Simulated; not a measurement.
Input file:

```
crystal:
  periodic: [false, false, false]
  atoms:
    - symbol: C
      position_ang: [0.072325, 0.233220, -0.045800]
    - symbol: C
      position_ang: [-1.270578, 0.267388, -0.069798]
    - symbol: Ga
      position_ang: [3.207989, 2.525878, -3.848815]
    - symbol: O
      position_ang: [2.206778, 1.770820, -2.595244]
    - symbol: Zn
      position_ang: [1.186336, 1.030288, -1.367612]
    - symbol: H
      position_ang: [0.534429, -0.295276, 0.802474]
    - symbol: H
      position_ang: [-1.840012, 0.765016, -0.865216]
    - symbol: H
      position_ang: [-1.879392, -0.205715, 0.713614]
basis:
  gaussian:
    orbitals: def2-TZVPD
hamiltonian:
  xc: {name: PBE0}
output: {forces: true, orbitals: {seedname: orbitals}}
```

Launched as:

```sh
dft run input.yaml --threads 2 --pin off --max-ram 4350MiB --events-out events.jsonl --progress --plain --runs-dir runs
```

Geometry: r2SCAN-D4/def2-SVP.

Computed with isolated molecule in a Gaussian basis; Kohn-Sham density functional theory, functional PBE0.

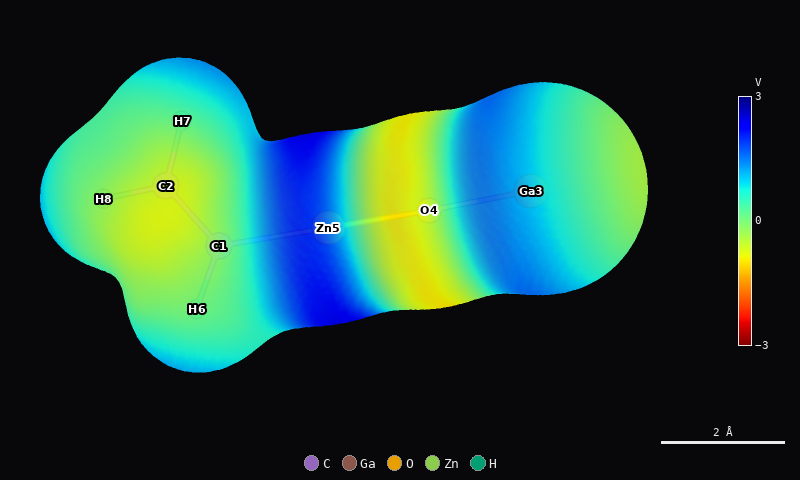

C2H3GaOZn. The molecular electrostatic potential painted on the density surface at 0.004 e/bohr³, seen at a tilt; the colour scale runs from red (negative) to blue (positive).

Q: Describe the electrostatic potential map.

A: The most negative region (about −1.0 V) lies over O4, the most positive (about +2.4 V) over Zn5.

The run behind this (8 atoms in its input) needed 26 s of wall time on 2 threads of Intel Xeon at 2.5 GHz (Skylake/Cascade Lake). The host was shared, so the time is rough. The program was a development build.
